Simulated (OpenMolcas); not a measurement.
**[B2H7]−: ACPF/3-21G**

Aim: the energy change on altering one bond length of [B2H7]− at ACPF/3-21G, from 2 runs. 

The results are computed with OpenMolcas 26.06.

8 further runs of the same task are left out: 2 that didn't finish, 6 set aside as unsound or not needed.

### 1 The system as given

The species is [B2H7]− (9 atoms), meant as a singlet with charge -1. Geometry: relaxed at GFN2-xTB.

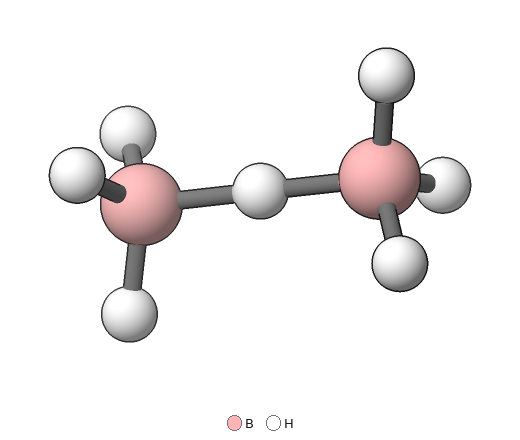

Viewed from a chosen angle; boron pink, hydrogen white.

### 2 A single-point energy at ACPF/3-21G

geom.xyz

```xyz
9

B      0.998980     0.432440    -0.745020
H     -0.001410     0.003060     0.001110
B     -0.997930    -0.431900     0.744300
H      0.693930     1.535020    -1.106020
H      1.967190     0.430160    -0.036430
H      1.091060    -0.342710    -1.656210
H     -1.902880    -0.657850    -0.011110
H     -1.250220     0.453020     1.515040
H     -0.598710    -1.421240     1.294350
```

run.input

```
* B2H7 ACPF
&gateway
coord = geom.xyz
basis = 3-21G
group = NoSym
&seward
&scf
charge = -1
prorbitals = 1 2
&motra
frozen = 2
&guga
electrons = 14
spin = 1
inactive = 7
active = 0
ciall = 1
&cpf
acpf
```

Launch:

```
$ export MOLCAS_MEM=1860
$ pymolcas run.input > run.log
```

What it wrote:

```text
--- Start Module: gateway ---
[...]
--- Stop Module: gateway /rc=_RC_ALL_IS_WELL_ ---
[...]
      Basis functions           32
[...]
       Convergence after  11 Iterations
[...]
::    Total SCF energy                                -53.0940148837
[...]
      Total spin, S                                     0.0000000000
[...]
      *** WARNING: Default frozen orbitals is overwritten by user input.
      *** Default values:   2
[...]
--- Start Module: guga ---
[...]
--- Stop Module: guga /rc=_RC_ALL_IS_WELL_ ---
--- Start Module: cpf ---
[...]
      Active orbitals                            0       0
[...]
      Spin quantum number                      0.0
[...]
     FINAL ACPF ENERGY         -53.27344932
     FINAL CORRELATION ENERGY   -0.17943443  REFERENCE ENERGY     -53.09401488
[...]
      Title:  ACPF natural orbitals
[...]
      Total electronic charge=   18.000000
      Total            charge=   -1.000000
[...]
      Dipole Moment (debye):
      Origin of the operator (angstrom)=    0.0004    0.0002   -0.0002
                   X=  1.1374E-02               Y=  6.7359E-03               Z= -8.4061E-03           Total=  1.5665E-02
      Quadrupole Moment (debye*angstrom):
[...]
--- Stop Module: cpf /rc=_RC_ALL_IS_WELL_ ---
[...]
```

Wall time 1.8 s (1 thread of Arm Neoverse V2, shared host); peak memory 0.37 GiB.

### 3 The distorted shape at the same level

geom.xyz

```xyz
9

B      0.906898     1.207610     0.166193
H     -0.093492     0.778230     0.912323
B     -1.090012     0.343270     1.655513
H      0.601848     2.310190    -0.194807
H      1.875108     1.205330     0.874783
H      1.091060    -0.342710    -1.656210
H     -1.994962     0.117320     0.900103
H     -1.342302     1.228190     2.426253
H     -0.690792    -0.646070     2.205563
```

run.inp

```
* B2H7 ACPF

&GATEWAY
  Coord
  geom.xyz
  Basis
  3-21G
  Group
  NoSym

&SEWARD

&SCF
  Charge
  -1
  PrOrbitals
  1 2

&MOTRA
  Frozen
  2

&GUGA
  Electrons
  14
  Spin
  1
  Inactive
  7
  Active
  0
  CIAll
  1

&CPF
  ACPF
```

Launch:

```
$ export MOLCAS_MEM=1860
$ pymolcas run.inp > run.log
```

What it wrote:

```text
--- Start Module: gateway ---
[...]
--- Stop Module: gateway /rc=_RC_ALL_IS_WELL_ ---
[...]
      Basis functions           32
[...]
       Convergence after  12 Iterations
[...]
::    Total SCF energy                                -52.9643712558
[...]
      Total spin, S                                     0.0000000000
[...]
      *** WARNING: Default frozen orbitals is overwritten by user input.
      *** Default values:   2
[...]
--- Start Module: guga ---
[...]
--- Stop Module: guga /rc=_RC_ALL_IS_WELL_ ---
--- Start Module: cpf ---
[...]
      Active orbitals                            0       0
[...]
      Spin quantum number                      0.0
[...]
     FINAL ACPF ENERGY         -53.16861484
     FINAL CORRELATION ENERGY   -0.20424358  REFERENCE ENERGY     -52.96437126
[...]
      Title:  ACPF natural orbitals
[...]
      Total electronic charge=   18.000000
      Total            charge=   -1.000000
[...]
      Dipole Moment (debye):
      Origin of the operator (angstrom)=   -0.0885    0.7485    0.8794
                   X= -3.8547E-01               Y=  6.9154E-01               Z=  1.1681E+00           Total=  1.4111E+00
      Quadrupole Moment (debye*angstrom):
[...]
--- Stop Module: cpf /rc=_RC_ALL_IS_WELL_ ---
[...]
```

It took 1.9 s on 1 thread of Arm Neoverse V2, shared host; peak memory 0.37 GiB.

### 4 Summary of results

At ACPF/3-21G, 2 core orbitals frozen:

```
                                                              quantity         value
                                             first shape: total energy  -53.27345 Eh
                      first shape: HOMO energy (Hartree–Fock orbitals)      -6.63 eV
                      first shape: LUMO energy (Hartree–Fock orbitals)      10.08 eV
    first shape: HOMO–LUMO gap (to an unbound level, set by the basis)      16.71 eV
              first shape: correlation energy (2 core orbitals frozen)    -179.4 mEh
                                         distorted shape: total energy  -53.16861 Eh
                  distorted shape: HOMO energy (Hartree–Fock orbitals)      -3.08 eV
                  distorted shape: LUMO energy (Hartree–Fock orbitals)       7.87 eV
distorted shape: HOMO–LUMO gap (to an unbound level, set by the basis)      10.94 eV
          distorted shape: correlation energy (2 core orbitals frozen)    -204.2 mEh
     energy change with the B1–H6 bond stretched from 1.200 to 2.400 Å      2.853 eV
```

In words: With the B1–H6 bond stretched from 1.200 to 2.400 Å the energy rises by 2.85 eV (275 kJ/mol). The first shape isn't relaxed at this level, so the change isn't measured from a minimum.
